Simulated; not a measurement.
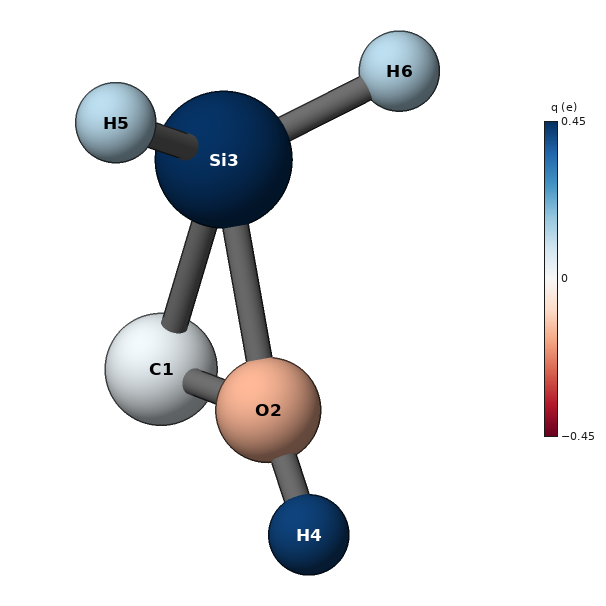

Atoms are coloured by their Mulliken charges. Charge +1, singlet. Computed geometry: PBE0-D4/def2-TZVP optimisation. No frequency run is at hand to confirm it as a minimum. Method: RKS PBE0-D4/def2-TZVP.

Give the Mulliken charges atom by atom.

| atom | value (e) |
| --- | --- |
| C1 | 0.03 |
| O2 | −0.16 |
| Si3 | 0.45 |
| H4 | 0.42 |
| H5 | 0.13 |
| H6 | 0.13 |

Mulliken values depend strongly on the basis set and can even reverse the polarity of a bond.

Run time: a run of the PBE0-D4/def2-TZVP calculation behind this (6 atoms in its input) needed 48 s on 2 threads of AMD EPYC. The host was shared, so the time is rough. The program was a development build.
